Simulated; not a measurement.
**Run report: LaTiO₃, single-point calculation**

- system: LaTiO₃ (5 atoms in the cell)
- method: DFT PBE+U, scalar-relativistic, plane waves, PAW, Ueff = 3 eV on Ti d, spin-polarised

The structure was built on a prototype by a generator; it need not be a known phase. Figures and captions count atoms from 1; the log counts them from 0 in places.

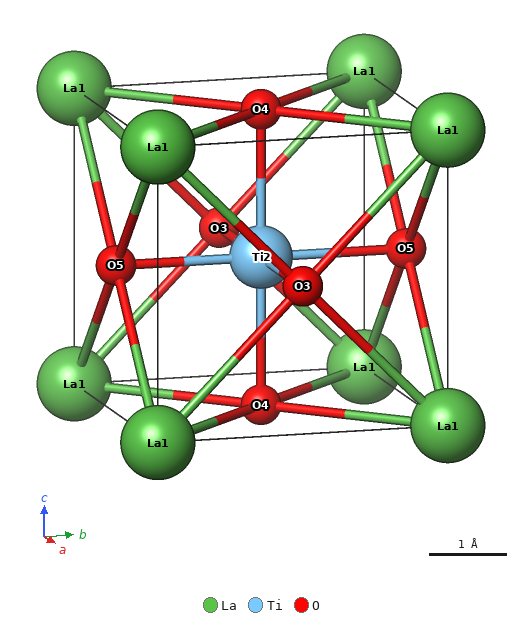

*The input geometry (ball-and-stick view of the cell of the calculation, seen slightly off an axis; atoms are numbered from 1 in the order of the input). An atom can appear more than once, as a periodic image.*

**The input**
```yaml
crystal:
  lattice:
    - [3.93302797, 0.0, 0.0]
    - [0.0, 3.93302797, 0.0]
    - [0.0, 0.0, 3.93302797]
  atoms:
    - { symbol: La, position: [0.0, 0.0, 0.0] }
    - { symbol: Ti, position: [0.5, 0.5, 0.5], spin: 1.0 }
    - { symbol: O, position: [0.0, 0.5, 0.5] }
    - { symbol: O, position: [0.5, 0.5, 0.0] }
    - { symbol: O, position: [0.5, 0.0, 0.5] }
basis:
  ecutwfc: 420
kpoints:
  mp_grid: { grid: [4, 4, 4] }
hamiltonian:
  xc: pbe
  hubbard: { sites: [{ species: Ti, l: d, u_eff: 3.0 }] }
scf:
  occupations: { method: gaussian, width: 0.1 }
  lower_state_search: "off"
output:
  forces: true
  stress: true
  eigenvalues: true
  populations: true
magnetization:
  spin_polarized: true
```

Run on 8 threads of Arm Neoverse V1, 24 GiB of memory available, shared host.

Run as:
```bash
dft run input.yaml --threads 8 --pin off --max-ram 14336MiB --backend cpu --events-out ev --progress --plain --runs-dir out
```

**What the program printed**
```
La: projections on atomic orbitals take those of the free atom [Kr 4d10] 4f0 5s2 5p6 5d1 6s2, of charge +0.00 (hamiltonian.pseudopotentials.projection_atoms); the dataset's partial waves leave at most 1.9e-5 of an orbital's norm unspanned inside its sphere
Ti: projections on atomic orbitals take those of the free atom [Ne] 3s2 3p6 3d2 4s2, of charge +0.00 (hamiltonian.pseudopotentials.projection_atoms); the dataset's partial waves leave at most 4.1e-7 of an orbital's norm unspanned inside its sphere
O: projections on atomic orbitals take those of the free atom [He] 2s2 2p4, of charge +0.00 (hamiltonian.pseudopotentials.projection_atoms); the dataset's partial waves leave at most 1.9e-8 of an orbital's norm unspanned inside its sphere
Engine: dft, aarch64-unknown-linux-gnu
Pseudopotentials: kind: paw
Pseudopotential: La, paw, valence charge 11, recommended cutoff 420 eV (normal), La.paw
Pseudopotential: Ti, paw, valence charge 12, recommended cutoff 420 eV (normal), Ti.paw
Pseudopotential: O, paw, valence charge 6, recommended cutoff 420 eV (normal), O.paw
Functional definition: PBE
  parameter kappa = 0.804
  parameter beta = 0.06672455060314922
  exchange = pbe_x(kappa = kappa, mu = beta*pi^2/3)
  correlation = pbe_c(beta = beta)
Crystal: 5 atoms, lattice volume = 60.839 Å³
Basis set: ecut = 420 eV, 1213 PW (Γ), exchange–correlation on 54×54×54 points (8 copies of the dense FFT grid, shifted against one another)
Bands: 26, of which v1, the nominal top of the filled ones, is band 21 counted from 1 (20 counted from 0)
Symmetry: 48 space group operations
Space group: Pm-3m (ITA 221), of the structure as read, at distance tolerance 3.9e-5 Å
Magnetic group: BNS 221.92 (UNI 1594), of the structure as read, at distance tolerance 3.9e-5 Å
k-points: 10 of 64
Non-local potential: La, projectors of the file, l = 0: 3, l = 1: 2, l = 2: 2, l = 3: 3
Non-local potential: Ti, projectors of the file, l = 0: 3, l = 1: 2, l = 2: 3, l = 3: 1
Non-local potential: O, projectors of the file, l = 0: 2, l = 1: 2, l = 2: 1
PAW form: soft (Blöchl's): semilocal exchange-correlation on the pseudo side does not see the compensation charge
PAW one-centre angular grid: La, 590 points (default); XC on 64 Gauss nodes
PAW one-centre angular grid: Ti, 590 points (default); XC on 64 Gauss nodes
PAW one-centre angular grid: O, 110 points (default); XC on 64 Gauss nodes
Initial density: superposition of atomic densities (chi_scale 0.1, normalization cell, long waves kept (reshape's long-wave potential 0.00 eV rms))
Starting moments: Σ|m| = 1 μB on 1 of 5 sites
Initial wavefunctions: pseudopotential atomic-orbital guess
Functional: x = pbe(κ = 0.804, μ = 0.2195149727645171), c = pbe(β = 0.06672455060314922)
SCF iter   1: F=—  HF=-10457.774477 eV  |F-HF|=—  |Δ(HF+E_count)|=         —  Δρ=6.20e-2 (↑6.20e-2 ↓3.35e-2)  dr2=5.63e0  dr2_m=4.47e-1  M=0.471 μB ∫|m|=0.701 μB  β_m=0.30  ethr=3.10e-3  ⟨swp⟩=4.1  Hψ=1984  notcnv=0
preconditioner: auto → Kerker (q_TF=auto, 2.555 Å⁻¹)  [metal: Δε(μ)=0.047 eV  Ē_g=10.633 eV  σ=0.100 eV  W_gap=0.25  n_scr=18 (ndim 8)  ℏωp=26.5 eV  f_vac=0.000  D(μ)=12.36/eV (n_scr^D=250)]
spin=Collinear: Kerker preconditioning applied to the charge; magnetization (m = ρ↑ − ρ↓) channel mixes plain (no charge-response kernel on spin).
SCF iter   2: F=—  HF=-10457.502895 eV  |F-HF|=—  |Δ(HF+E_count)|=   2.72e-1  Δρ=2.21e-2 (↑1.49e-2 ↓2.21e-2)  dr2=4.22e-1  dr2_m=5.16e-2  M=0.638 μB ∫|m|=0.771 μB  β_m=0.30  ethr=3.10e-3  ⟨swp⟩=3.1  Hψ=1105  notcnv=0  defer=3
SCF iter   3: F=—  HF=-10457.567494 eV  |F-HF|=—  |Δ(HF+E_count)|=   6.46e-2  Δρ=1.60e-2 (↑1.18e-2 ↓1.60e-2)  dr2=1.99e-1  dr2_m=3.50e-2  M=0.626 μB ∫|m|=0.755 μB  β_m=0.30  ethr=1.03e-3  ⟨swp⟩=2.7  Hψ=764  notcnv=0  defer=3
SCF iter   4: F=—  HF=-10457.656368 eV  |F-HF|=—  |Δ(HF+E_count)|=   8.89e-2  Δρ=1.29e-2 (↑1.29e-2 ↓5.67e-3)  dr2=9.36e-2  dr2_m=3.80e-2  M=0.611 μB ∫|m|=0.742 μB  β_m=0.30  ethr=4.86e-4  ⟨swp⟩=3.1  Hψ=1010  notcnv=0  defer=5
SCF iter   5: F=—  HF=-10457.660210 eV  |F-HF|=—  |Δ(HF+E_count)|=   3.84e-3  Δρ=5.53e-3 (↑4.01e-3 ↓5.53e-3)  dr2=1.58e-2  dr2_m=1.02e-2  M=0.619 μB ∫|m|=0.736 μB  β_m=1.00  ethr=2.28e-4  ⟨swp⟩=3.2  Hψ=1172  notcnv=0  defer=7
SCF iter   6: F=—  HF=-10457.668337 eV  |F-HF|=—  |Δ(HF+E_count)|=   8.13e-3  Δρ=1.52e-3 (↑1.20e-3 ↓1.52e-3)  dr2=3.95e-3  dr2_m=1.51e-4  M=0.631 μB ∫|m|=0.747 μB  β_m=0.30  ethr=3.86e-5  ⟨swp⟩=2.2  Hψ=869  notcnv=0  defer=18
SCF iter   7: F=—  HF=-10457.673769 eV  |F-HF|=—  |Δ(HF+E_count)|=   5.43e-3  Δρ=2.32e-3 (↑2.32e-3 ↓4.73e-4)  dr2=4.21e-3  dr2_m=6.87e-4  M=0.624 μB ∫|m|=0.740 μB  β_m=0.30  ethr=9.64e-6  ⟨swp⟩=2.5  Hψ=911  notcnv=0  defer=18
Mixer restart at iter 7: flushing history
spin-set hold released at iteration 7 (site moments contracting): the magnetisation degrees of freedom join the quasi-Newton model from the next iteration; the mixer history was flushed
SCF iter   8: F=—  HF=-10457.674579 eV  |F-HF|=—  |Δ(HF+E_count)|=   8.10e-4  Δρ=9.46e-4 (↑9.46e-4 ↓4.42e-4)  dr2=2.57e-4  dr2_m=2.20e-4  M=0.622 μB ∫|m|=0.735 μB  β_m=0.47  ethr=9.64e-6  ⟨swp⟩=2.0  Hψ=686  notcnv=0  defer=18
SCF iter   9: F=—  HF=-10457.676034 eV  |F-HF|=—  |Δ(HF+E_count)|=   1.45e-3  Δρ=4.65e-4 (↑4.65e-4 ↓4.00e-4)  dr2=4.47e-5  dr2_m=9.37e-5  M=0.619 μB ∫|m|=0.726 μB  β_m=0.65  ethr=6.27e-7  ⟨swp⟩=2.1  Hψ=801  notcnv=0  defer=19
SCF iter  10: F=—  HF=-10457.676386 eV  |F-HF|=—  |Δ(HF+E_count)|=   3.52e-4  Δρ=2.74e-4 (↑2.74e-4 ↓2.20e-4)  dr2=9.67e-6  dr2_m=3.16e-5  M=0.613 μB ∫|m|=0.715 μB  β_m=0.82  ethr=1.09e-7  ⟨swp⟩=2.3  Hψ=915  notcnv=0  defer=17
SCF iter  11: F=—  HF=-10457.676441 eV  |F-HF|=—  |Δ(HF+E_count)|=   5.52e-5  Δρ=2.26e-4 (↑2.26e-4 ↓1.22e-4)  dr2=1.95e-5  dr2_m=1.39e-5  M=0.604 μB ∫|m|=0.704 μB  β_m=0.91  ethr=2.36e-8  ⟨swp⟩=2.5  Hψ=975  notcnv=0  defer=17
SCF iter  12: F=—  HF=-10457.676485 eV  |F-HF|=—  |Δ(HF+E_count)|=   4.40e-5  Δρ=1.56e-4 (↑1.56e-4 ↓1.30e-4)  dr2=1.68e-5  dr2_m=8.76e-6  M=0.596 μB ∫|m|=0.693 μB  β_m=0.56  ethr=2.36e-8  ⟨swp⟩=2.5  Hψ=964  notcnv=0  defer=17
SCF iter  13: F=—  HF=-10457.676518 eV  |F-HF|=—  |Δ(HF+E_count)|=   3.37e-5  Δρ=4.34e-5 (↑4.34e-5 ↓3.00e-5)  dr2=2.02e-6  dr2_m=3.26e-7  M=0.585 μB ∫|m|=0.678 μB  β_m=0.86  ethr=2.36e-8  ⟨swp⟩=2.9  Hψ=958  notcnv=0  defer=17
SCF iter  14: F=—  HF=-10457.676519 eV  |F-HF|=—  |Δ(HF+E_count)|=   3.35e-7  Δρ=2.93e-5 (↑2.93e-5 ↓2.08e-5)  dr2=5.09e-7  dr2_m=3.10e-7  M=0.585 μB ∫|m|=0.679 μB  β_m=0.93  ethr=4.93e-9  ⟨swp⟩=2.0  Hψ=892  notcnv=0  defer=17
iter 15 did not close the SCF: its close was put off for a magnetic moment that had not settled (scf_convergence_deferred on its scf_iter line)
SCF iter  15: F=-10457.676519 eV  HF=-10457.676519 eV  |F-HF|=9.60e-8  |Δ(HF+E_count)|=   5.05e-7  Δρ=1.27e-5 (↑1.27e-5 ↓1.25e-5)  dr2=2.79e-8  dr2_m=8.19e-8  M=0.583 μB ∫|m|=0.676 μB  β_m=0.97  ethr=2.44e-10  ⟨swp⟩=6.2  Hψ=2744  notcnv=0
iter 16 did not close the SCF: its close was put off for a magnetic moment that had not settled (scf_convergence_deferred on its scf_iter line)
SCF iter  16: F=-10457.676520 eV  HF=-10457.676520 eV  |F-HF|=3.61e-9  |Δ(HF+E_count)|=   2.67e-7  Δρ=2.99e-6 (↑2.43e-6 ↓2.99e-6)  dr2=1.26e-9  dr2_m=3.85e-9  M=0.584 μB ∫|m|=0.677 μB  β_m=0.88  ethr=6.81e-11  ⟨swp⟩=2.8  Hψ=2044  notcnv=0
iter 17 did not close the SCF: its close was put off for a magnetic moment that had not settled (scf_convergence_deferred on its scf_iter line)
SCF iter  17: F=-10457.676520 eV  HF=-10457.676520 eV  |F-HF|=1.39e-9  |Δ(HF+E_count)|=   6.14e-9  Δρ=1.74e-6 (↑1.74e-6 ↓1.73e-6)  dr2=1.93e-10  dr2_m=1.63e-9  M=0.584 μB ∫|m|=0.677 μB  β_m=0.94  ethr=3.07e-12  ⟨swp⟩=1.1  Hψ=1515  notcnv=0
SCF iter  18: F=-10457.676520 eV  HF=-10457.676520 eV  |F-HF|=2.64e-10  |Δ(HF+E_count)|=   3.56e-9  Δρ=7.42e-7 (↑7.19e-7 ↓7.42e-7)  dr2=1.88e-11  dr2_m=2.92e-10  M=0.584 μB ∫|m|=0.677 μB  ethr=1.00e-12  ⟨swp⟩=1.1  Hψ=1559  notcnv=0
SCF 1 converged in 18 iterations: F = -10457.676520 eV  dr2 = 1.88e-11
  greatest PAW one-centre occupation: 0.999 electrons in one spin orbital (limit 2), on the Ti atom at site 1 (counted from 0), in its partial waves of l = 0
```

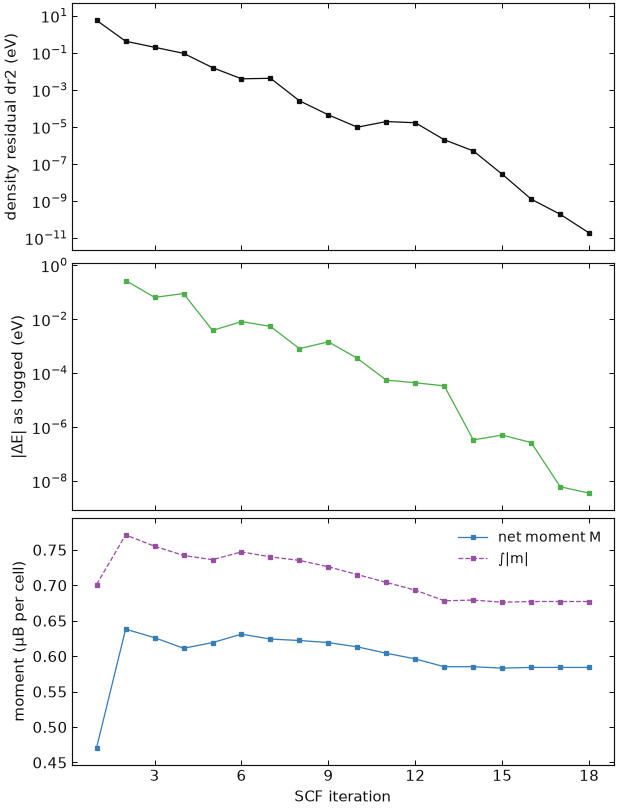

*Convergence of the self-consistent field: density residual dr2, size of the energy change and magnetic moment against the SCF iteration.*

The residual comes down, with one marked jump up, by a factor of about 2, at step 11. The net moment goes from 0.5 to 0.6 μB per cell.

```
SCF converged after 18 iterations
Magnetization: 0.5840 μB (20.7920 up, 20.2080 down)
Absolute magnetization: 0.6765 μB (∫|ρ↑−ρ↓|, with the PAW one-centre terms)
Spin contamination: 0.0095 ħ² per cell (⟨S²⟩ above its minimum at these occupations)
Per-site moments (μB) at R_I (Å): [(0.07924114107325328, 1.1471916836256366), (0.33084997300489233, 0.8111870188125), (-0.013731825521767604, 0.8111870188125), (-0.013731825521767297, 0.8111870188125), (-0.013731825521767374, 0.8111870188125)]
Free energy (F): -10457.676520 eV
Harris-Foulkes:  -10457.676520 eV  (|F-HF|=2.64e-10)
Internal energy: -10457.658730 eV  (E = F + TS)
E sigma→0 (E₀):  -10457.667625 eV
Entropy (-TS):   -0.017790 eV (-3.558 meV/atom)
Fermi energy:    15.453835 eV
--- Per-component energies (eV) ---
  E_band       = -97.400025
  E_kinetic    = 994.279950
  E_local      = -2053.773288  (includes V_loc(G=0)·N_el)
  E_nonlocal   = 247.454823
  E_hartree    = 805.532751
  E_xc         = -461.203044
  E_vxc        = -556.220270  (∫ρ·V_xc dr)
  E_hubbard    = 2.692401  (on-site DFT+U / exact-exchange correction)
  E_vhub       = 1.751163  (the Hubbard potential's part of the band-sum identity)
  E_paw        = -6939.256542  (= ΣΔE_a)
  E_vpaw       = -341.965479  (= ΣTr[D̂ρ^β])
  E_aug_tail   = 0.007468  (compensation charges beyond the density's cutoff)
  E_ewald      = -3053.393250
  E_smearing   = -0.017790  (= −TS)
  E_closure    = 0.000000  (closes the sum)
  Σ components = -10457.676520   (vs F -10457.676520, Δ=0.00e0)
--- Forces (eV/Å), atoms counted from 1 ---
  atom   1  La    -0.00000000     0.00000000     0.00000000
  atom   2  Ti     0.00000000    -0.00000000    -0.00000000
  atom   3  O      0.00000000     0.00000000     0.00000000
  atom   4  O      0.00000000    -0.00000000     0.00000000
  atom   5  O     -0.00000000    -0.00000000    -0.00000000
  max |Σ_I F_I| component: 3.84e-29 eV/Å
--- Stress (GPa, compression-positive) ---
        5.073692       0.000000       0.000000
        0.000000       5.073692       0.000000
        0.000000       0.000000       5.073692
  P = ⅓ Tr σ = 5.0737 GPa (50.737 kbar)
--- Band table (eV; the first three rows and the last of 20) ---
  k-point 0 ↑: bands = ["-43.6987", "-20.0173", "-20.0173", "-20.0173", "-18.6441", "-5.4324", "-4.4519", "-4.4519", "-2.2453", "-2.2453", "-2.2453", "9.1752", "9.1752", "9.1752", "10.3424", "10.3424", "10.3424", "11.5861", "11.5861", "11.5861", "14.3790", "14.3790", "14.3790", "15.1574", "15.1574", "16.3802"]
  k-point 1 ↑: bands = ["-43.6979", "-20.0632", "-20.0156", "-20.0156", "-18.6054", "-5.6210", "-4.4278", "-4.4235", "-2.1992", "-2.1992", "-1.8100", "8.5922", "8.9959", "8.9959", "9.7737", "9.8829", "9.8829", "10.3122", "11.3121", "11.3121", "14.4799", "15.3793", "15.3793", "15.8104", "16.0006", "16.4916"]
  k-point 2 ↑: bands = ["-43.6965", "-20.1080", "-20.0140", "-20.0140", "-18.5675", "-5.8790", "-4.4033", "-4.2129", "-2.1523", "-2.1523", "-1.4693", "8.0155", "8.7306", "8.7306", "9.3272", "9.3871", "9.6307", "9.6307", "11.1061", "11.1061", "14.5841", "16.1122", "16.1490", "16.1490", "16.3890", "16.5992"]
  k-point 9 ↓: bands = ["-43.2512", "-19.6483", "-19.6483", "-19.6483", "-18.4506", "-4.2415", "-4.2415", "-4.2415", "-2.6532", "-2.6532", "-2.6532", "7.3437", "8.4023", "8.4023", "8.8618", "8.8618", "8.8618", "11.5697", "11.5697", "11.5697", "16.2839", "16.2839", "16.2839", "16.5754", "16.7499", "16.7499"]
Occupation matrices written to [file]
--- Löwdin populations: 5 sites ---
  site symbol       q [e]    m [muB]
     0     La     10.1132     0.1277
     1     Ti     10.7745     0.5090
     2      O      6.6631    -0.0195
     3      O      6.6631    -0.0195
     4      O      6.6631    -0.0195
  spilling = 0.002997 (of n_electrons = 41.000000)
```

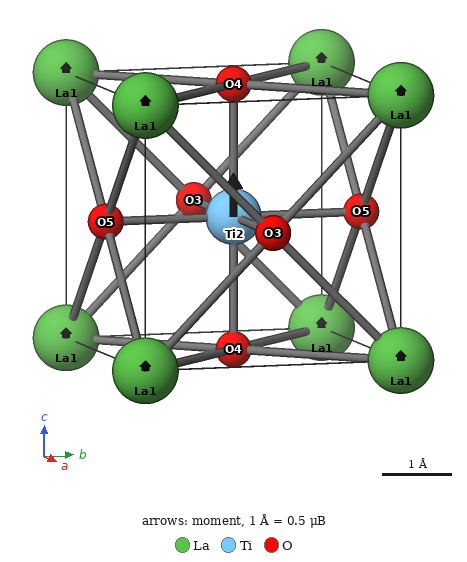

*Magnetic moments of the sites as black arrows (ball-and-stick view of the cell of the calculation, seen slightly off an axis; atoms are numbered from 1 in the order of the input); small moments hardly show. The run is collinear, so the axis drawn is arbitrary.*

Site moments: Ti2 (0.33 μB); La1 (0.08 μB). They are counted near the atoms and needn't add up to the moment of the cell.

**Key numbers**

- outcome: converged
- space group (tolerance 0.01 Å): Pm-3m (221)
- electrons treated: 41
- free energy: −10457.6765 eV
- Fermi energy: 15.454 eV
- gap on the k-point mesh: none (metallic)
- net moment of the cell: 0.58 μB
- integrated absolute moment: 0.68 μB
- pressure: 5.07 GPa
- largest force (length of the vector): under 0.001 eV/Å
- wall time: 1.5 s (CPU time 8.9 s)
- peak memory: 0.46 GiB

**Remarks**

The electronic state found may not be the lowest one. The cell is under a pressure of 5.1 GPa at this level, so it is not at its equilibrium volume.
